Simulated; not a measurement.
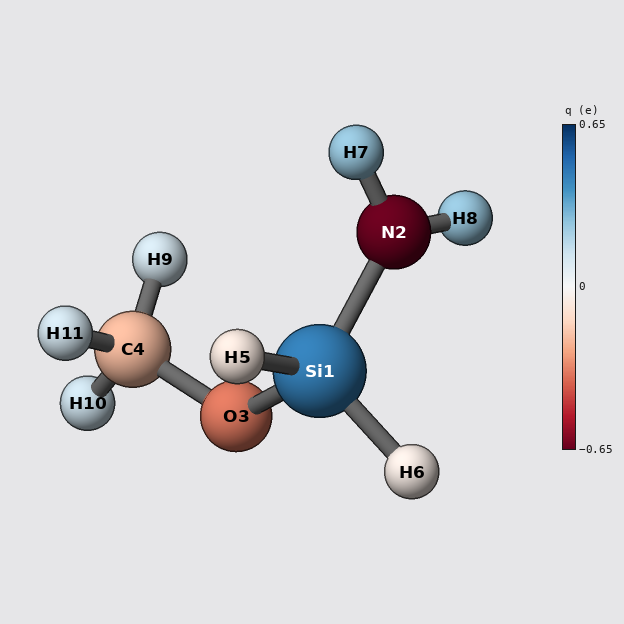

Atoms are coloured by their Mulliken charges. Computed geometry: PBE0-D4/def2-TZVP optimisation. Properties computed with RKS PBE0-D4/def2-TZVP.

Give the Mulliken charges atom by atom.

```
atom  value (e)
 Si1       0.44
  N2      −0.64
  O3      −0.34
  C4      −0.20
  H5      −0.06
  H6      −0.04
  H7       0.24
  H8       0.24
  H9       0.11
 H10       0.13
 H11       0.11
```

Mulliken values depend strongly on the basis set and can even reverse the polarity of a bond.

Run time: the PBE0-D4/def2-TZVP vibrational analysis behind this (11 atoms in its input) took 93 s (wall time) on 4 threads of Arm Neoverse V1. The host was shared, and the program was a development build.
